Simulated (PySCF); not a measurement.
```csv
atom,x (Å),y (Å),z (Å)
C,-2.3170,0.8977,0.1436
C,-1.5879,-0.4093,-0.1530
Si,-0.3531,-0.2683,-1.6420
Si,1.3861,-0.8171,-0.1536
Si,3.1360,0.6402,0.2577
Si,-0.4520,-0.9939,1.3067
H,-1.6080,1.6950,0.3638
H,-2.9787,0.7925,1.0031
H,-2.9205,1.2122,-0.7077
H,-2.3540,-1.1617,-0.3637
H,-0.3976,1.0803,-2.2236
H,-0.7406,-1.1644,-2.7396
H,1.9838,-2.1389,-0.4590
H,3.9745,0.2304,1.3876
H,4.0375,0.7941,-0.8875
H,2.6311,1.9785,0.5751
H,-0.8940,-2.2915,1.8357
H,-0.5543,-0.0696,2.4448
```

Geometry: GFN2-xTB.

Method: wB97X-D/def2-SVPD, SCF density, gas phase (PySCF 2.14.0).

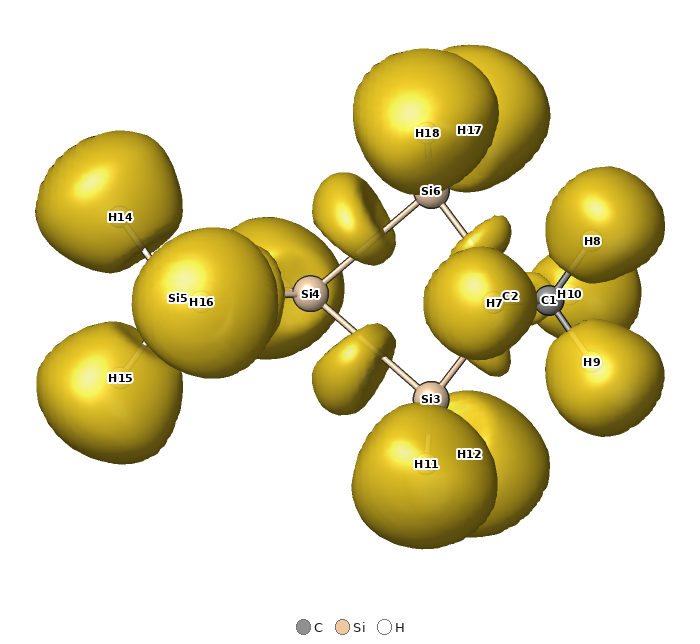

C$_{2}$H$_{12}$Si$_{4}$. Isosurface of the electron localisation function at 0.85 (yellow), seen across its widest extent. Core shells and regions of very low density are left out.

> What do the ELF domains correspond to?

At this value the surface marks out one region between bonded C–C atoms (shared pairs), two regions between bonded C–Si atoms (shared pairs), three regions between bonded Si–Si atoms (shared pairs) and twelve regions around hydrogen nuclei.

Values along some short contacts:
C–C (1.53 Å): the ELF peaks at about 0.95 between the atoms: localised, covalent bonding. C–Si (1.94 Å): the ELF peaks at about 0.95 between the atoms (a shared electron pair).

The TDDFT wB97X-D/def2-SVPD run behind this (18 atoms in its input) needed 2.3 min (wall time) on one thread of Intel Xeon at 2.5 GHz, with a peak memory of 1 GiB. The host was shared, so the time is rough.
